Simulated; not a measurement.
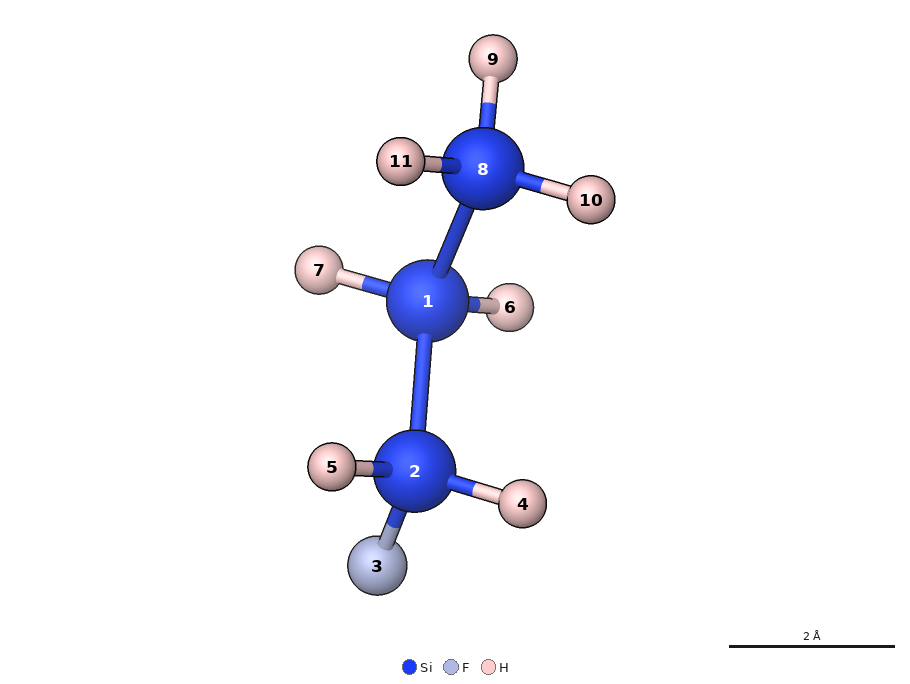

The computed structure is the end point of a PBE0-D4/def2-TZVP optimisation.

**How are the neighbours of atom 1 arranged?**

Si1 has 4 neighbours (Si2 at 2.34, H6 at 1.49, H7 at 1.49, Si8 at 2.34 Å); the arrangement is tetrahedral.

**How are the neighbours of atom 8 arranged?**

Si8 has 4 neighbours (Si1 at 2.34, H9 at 1.49, H10 at 1.49, H11 at 1.49 Å); the arrangement is tetrahedral.

**Describe the coordination of atom 2.**

Si2 has 4 neighbours (Si1 at 2.34, F3 at 1.61, H4 at 1.49, H5 at 1.49 Å); the arrangement is tetrahedral.

**What is the dihedral angle Si8–Si1–Si2–F3?**

180° in size, that is anti.

A run of the PBE0-D4/def2-TZVP calculation behind this (11 atoms in its input) took 64 s of wall time on 4 threads of Arm Neoverse V2. The host was shared, so the time is rough. The program was a development build.
